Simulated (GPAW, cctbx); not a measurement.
## Bonding in TiCd4 as X-rays see it

Question: by how much does bonding change the X-ray structure factors of TiCd4, how firmly does DFT give the change, and what does a routine refinement make of it?

The cell comes from substitution in a known structure type and wasn't matched to any measured phase. All numbers below are calculated.

## 1. Relax the structure

The density hangs on the geometry, so cell and atoms are relaxed first, with the symmetry held. The cutoff is set higher than for the density because stress converges slowly with plane waves.

Settings: GPAW 26.7.0, PBE, 570 eV, 5×5×5 k-points, Fermi–Dirac width 0.1 eV, BFGS to 0.03 eV/Å.

```text
cell
1.0
    -3.023500000    3.023500000    3.023500000
     3.023500000   -3.023500000    3.023500000
     3.023500000    3.023500000   -3.023500000
Cd Ti
4 1
Direct
0.000000000 0.500000000 0.000000000
0.000000000 0.000000000 0.500000000
0.500000000 0.000000000 0.000000000
0.500000000 0.500000000 0.500000000
0.000000000 0.000000000 0.000000000
```

```console
$ OMP_NUM_THREADS=1 mpirun -n 4 gpaw python run.py > gpaw.log
```

```text
BFGS:    0       -7.313297        2.081873
BFGS:    1       -7.492148        1.880883
BFGS:    2       -8.143126        0.992376
BFGS:    3       -8.436160        0.287078
BFGS:    4       -8.471096        0.046273
BFGS:    5       -8.472689        0.002498
cell  5.6759 5.6759 5.6759  109.47 109.47 109.47
volume 140.760 A^3, largest force 0.000 eV/A, largest stress 0.01 GPa
```

The cell moved far, while the k-mesh and basis were chosen for the start, so the final shape may be somewhat biased.

After 5 steps the volume has changed by +27.3 % and the energy by -1.159 eV; the largest stress left is 0.01 GPa. It took 69 s on 4 cores of Intel(R) Xeon(R) Platinum 8259CL CPU @ 2.50GHz (Skylake/Cascade Lake) (shared host), peak memory 0.93 GiB.

Relaxed structure: Im-3m (no. 229), a = 6.5539 Å, b = 6.5539 Å, c = 6.5539 Å, α = 90.00°, β = 90.00°, γ = 90.00°.

| atom | mult. | x | y | z |
| --- | --- | --- | --- | --- |
| Cd1 | 8 | 3/4 | 1/4 | 3/4 |
| Ti1 | 2 | 0 | 0 | 0 |

## 2. The all-electron density

X-rays see the whole electron density, so the PAW density is rebuilt with its core regions. Subtracting spherical free atoms from the same code cancels the cores and leaves the deformation density Δρ, the part due to bonding.

Settings: PBE, 450 eV, 5×5×5 k-points, Fermi–Dirac width 0.1 eV; primitive cell of 5 atoms.

```console
$ OMP_NUM_THREADS=1 mpirun -n 4 gpaw python run.py > gpaw.log
```

```text
|iter:   1|       0s |   -9.254055 | -0.37 |       |
|iter:   2|       1s |   -8.634955 | -1.72 | -1.26 |
|iter:   3|       2s |   -8.355102 | -2.21 | -1.41 |
...
|iter:   9|       7s |   -8.203623c| -6.04 | -3.85 |
|iter:  10|       8s |   -8.203641c| -6.84 | -4.20c|
|iter:  11|       9s |   -8.203641c| -7.81c| -5.10c|
```

```text
grid (56, 56, 56)  electrons 214.000  moved by bonding 0.927 e
deformation density beyond 0.5 A of the nuclei: max 0.265, min -0.288 e/A^3
atom        x       y       z   Voronoi charge  moment
Cd1    0.0000  0.5000  0.0000      0.052       0.00
Cd2    0.0000  0.0000  0.5000      0.052       0.00
Cd3    0.5000  0.0000  0.0000      0.052       0.00
Cd4    0.5000  0.5000  0.5000      0.052       0.00
Ti5    0.0000  0.0000  0.0000     -0.209       0.00
mean inner potential of superposed free atoms 14.978 V
total magnetic moment 0.000 muB
```

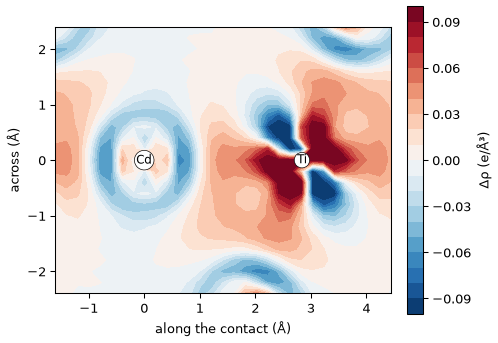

Deformation density in a plane through the shortest contact of the Cd atom at the origin; red gains electrons, blue loses them.

Ti gains most (-0.21 e) and Cd loses most (+0.05 e), which isn't the order of electronegativity: valence and coordination count too, and Voronoi cells cut space at the midplane whatever the atoms' sizes. Along the shortest contact from the Cd atom at the map's origin, Cd–Ti at 2.84 Å, Δρ is +0.05 e/Å³ at the midpoint; the highest value on the line, +0.27, lies at the edge of the range, 0.5 Å from Ti, and is an atomic rather than a bond feature: little piles up between the atoms. At the midpoints of other shortest contacts it is +0.02 (Cd–Cd, 3.28 Å) e/Å³. Point values carry grid noise of about 0.01 e/Å³. The run needed 11 iterations, 17 s.

## 3. From the density to structure factors

The Fourier components of Δρ, added to those of the free atoms, give the static X-ray structure factors; the Mott–Bethe relation turns them into the Fourier components V of the potential that fast electrons feel.

```text
static structure factors of the conventional cell: F in electrons, V (Mott-Bethe) in volts
   h  k  l      d  |F| table  |F| free   |F| DFT   change   |V| free  |V| DFT  change %
   0  1  1  4.6343    38.232    38.291    38.724    0.433     1.996    1.845     -7.6
   0  2  0  3.2769   299.061   299.109   298.487   -0.622     7.149    7.258      1.5
   1  2  1  2.6756    32.900    32.798    32.638   -0.160     1.306    1.324      1.4
   0  2  2  2.3172   335.088   334.560   333.990   -0.569     8.169    8.218      0.6
   0  3  1  2.0725    29.641    29.552    29.259   -0.293     1.010    1.031      2.0
   2  2  2  1.8919   253.241   252.848   252.471   -0.377     5.079    5.101      0.4
   1  3  2  1.7516    27.170    27.124    27.173    0.050     0.843    0.841     -0.3
   0  4  0  1.6385   289.952   289.556   289.515   -0.041     6.051    6.053      0.0
   1  4  1  1.5448    25.181    25.168    25.018   -0.151     0.732    0.738      0.8
   0  3  3  1.5448    25.181    25.168    25.166   -0.002     0.732    0.732      0.0
   0  4  2  1.4655   224.924   224.683   224.962    0.279     4.032    4.023     -0.2
   2  3  3  1.3973    23.539    23.550    23.816    0.267     0.650    0.642     -1.3
   2  4  2  1.3378   259.816   259.732   260.034    0.302     4.903    4.895     -0.2
   1  4  3  1.2853    22.164    22.192    22.295    0.104     0.587    0.584     -0.5
```

The largest X-ray change is -0.62 e on 020, 0.2 % of |F|. For electrons V goes as (Z − F)/g², so a change of F counts against Z − F, which is small at low angle and wherever the atoms' terms cancel: |V| of 011 moves by -7.6 % (2.00 to 1.84 V) against +1.1 % in |F|. The last three rows still change by up to 0.30 e; the table stops while the angles are still low. The tabulated Hartree–Fock atoms differ from the free DFT atoms by up to 0.53 e, so the choice of reference atom matters too.

## 4. How cheap can the run be?

Cutoff and k-mesh: one is changed at a time, to find what the result needs.

| run | ΔF 020 (e) | ΔF 022 (e) | ΔF 011 (e) | q(Ti) (e) | moved (e) | time |
| --- | --- | --- | --- | --- | --- | --- |
| 450 eV 5×5×5 | -0.622 | -0.569 | +0.433 | -0.209 | 0.927 | 17 s |
| 250 eV 5×5×5 | -0.648 | -0.624 | +0.424 | -0.203 | 1.087 | 12 s |
| 350 eV 5×5×5 | -0.634 | -0.592 | +0.428 | -0.208 | 0.957 | 13 s |
| 750 eV 5×5×5 | -0.620 | -0.562 | +0.434 | -0.209 | 0.926 | 29 s |
| 450 eV 2×2×2 | -0.543 | -0.559 | +0.461 | -0.200 | 1.020 | 12 s |
| 450 eV 3×3×3 | -0.613 | -0.571 | +0.462 | -0.215 | 0.965 | 14 s |

Within 0.01 e of the base on all three: 750 eV 5×5×5. The largest error, 0.079 e, comes with 450 eV 2×2×2. The moved charge is off by up to 17 % among these runs. Times are from shared hosts.

## 5. What a spherical-atom refinement makes of it

Routine crystallography fits spherical atoms. To see the bias, intensities are simulated from tabulated atoms plus the DFT change ΔF, so that bonding alone can misfit (6530 reflections of the full sphere, merged to the counts below, to 0.45 Å, 1 % proportional noise plus counting noise, assumed isotropic U as listed, Δρ smeared by the mean U) and refined with cctbx over different ranges.

| range | data | R1 | GooF | U Cd1 (true 0.0067) | U Ti1 (true 0.0089) | largest shift (Å) | Δρ max, min (e/Å³) |
| --- | --- | --- | --- | --- | --- | --- | --- |
| all data | 193 | 0.0026 | 1.01 | 0.0067 | 0.0089 | 0.0000 | 0.15, -0.35 |
| low resolution, d > 0.84 | 37 | 0.0020 | 1.19 | 0.0067 | 0.0091 | 0.0000 | 0.06, -0.11 |
| high order, d < 0.75 | 141 | 0.0032 | 0.98 | 0.0067 | 0.0089 | 0.0000 | 0.13, -0.27 |
| occupancies free, d > 0.7 | 60 | 0.0020 | 1.07 | 0.0067 | 0.0090 | 0.0000 | 0.07, -0.17 |

With all data GooF is 1.01, so at this noise the bonding hardly shows; the top residual peak, near noise level, lies 1.32 Å from Cd and 2.52 Å from Cd. No U is off by more than 3 s.u. at low resolution. Symmetry fixes every coordinate, so the shifts are zero by construction. With Cd1 held at 1 and the scale free, the other occupancies refine to Ti1 1.000(0.002), within three s.u. of full.

## 6. Answer

Bonding moves 0.93 e in the primitive cell of TiCd4 and changes the structure factors of the conventional cell in the table above by at most 0.62 e (020, 0.2 %), and among reflections above 2 % of the strongest by up to 1.1 % (233). The shortest bond, Cd–Ti, has Δρ = +0.05 e/Å³ at its midpoint. Within 0.01 e of the base on all three: 750 eV 5×5×5. The largest error, 0.079 e, comes with 450 eV 2×2×2. The moved charge is off by up to 17 % among these runs. With all data GooF is 1.01, so at this noise the bonding hardly shows. Limits: static density, frozen cores, no spin–orbit coupling.

[Outputs are excerpts: Python notices, other lines and further rows are left out; steps that failed or that the build refused (PBEsol, TPSS) are not shown.]

[Logs are printed without paths, hosts, clocks, repeated set-up lines and the standing remarks that a program may print on its own settings, such as how far it seeks lower states.]
